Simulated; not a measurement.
```sh
dft run in.yaml --threads 2 --pin off --events-out ev --progress --plain --max-ram 4352MiB
```

```yaml
crystal:
  periodic: [false, false, false]
  atoms:
    - {symbol: B, position_ang: [-1.107362, 0.410280, -0.966666]}
    - {symbol: Si, position_ang: [0.421372, -1.456043, -0.056768]}
    - {symbol: C, position_ang: [0.091360, 0.171188, -0.357551]}
    - {symbol: F, position_ang: [0.633706, 1.444915, 2.151498]}
    - {symbol: H, position_ang: [-2.133106, 0.628489, -1.496868]}
    - {symbol: H, position_ang: [0.447885, 1.096619, 1.300281]}
basis:
  gaussian: {orbitals: def2-TZVPP}
hamiltonian: {xc: {name: wB97M-V}}
```

What structure does this define?

It has 6 atoms: 1 carbon, 2 hydrogen, 1 boron, 1 fluorine and 1 silicon (CH2BFSi). Judged by distances it falls into 2 fragments: CHBSi, HF. This geometry has C1 symmetry. Coordination: 1 B linear; 1 C bent.

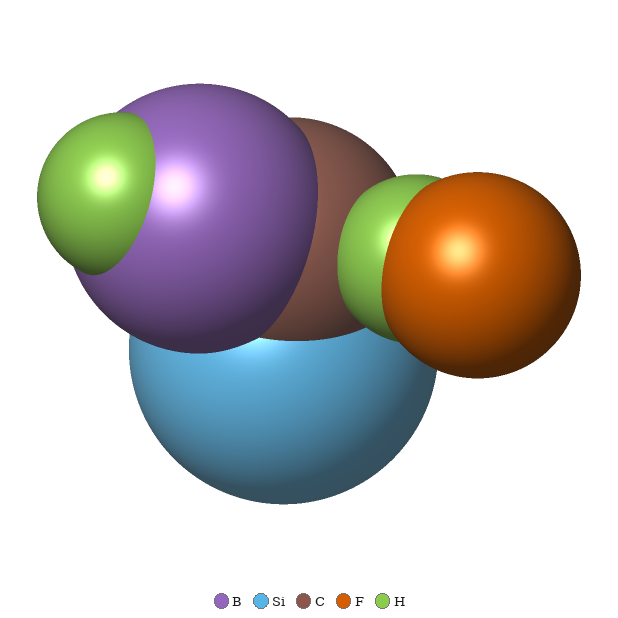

Run time: a run of the wB97M-V/def2-TZVPP calculation behind this (6 atoms in its input) needed 5.5 s of wall time on 2 threads of Arm Neoverse V2. The host was shared, so the time is rough. The program was a development build.
